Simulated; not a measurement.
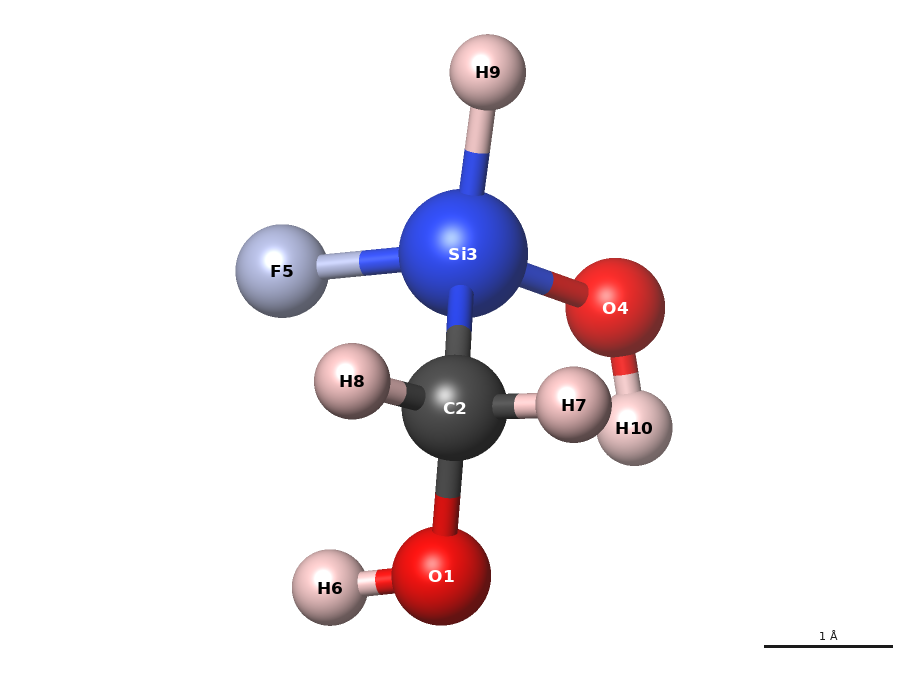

Atoms carry their numbers in the input. Computed geometry: PBE0-D4/def2-TZVP optimisation. No frequency run is at hand to confirm it as a minimum.

Give the bond lengths.

| bond | length (Å) | order |
| --- | --- | --- |
| O1–C2 | 1.432 | single |
| O1–H6 | 0.961 | single |
| C2–Si3 | 1.875 | single |
| C2–H7 | 1.093 | single |
| C2–H8 | 1.097 | single |
| Si3–O4 | 1.630 | single |
| Si3–F5 | 1.604 | single |
| Si3–H9 | 1.477 | single |
| O4–H10 | 0.961 | single |

Timing: a run of the PBE0-D4/def2-TZVP relaxation behind this (10 atoms in its input) took 44 s on 4 threads of Arm Neoverse V1. The host was shared, and the program was a development build.
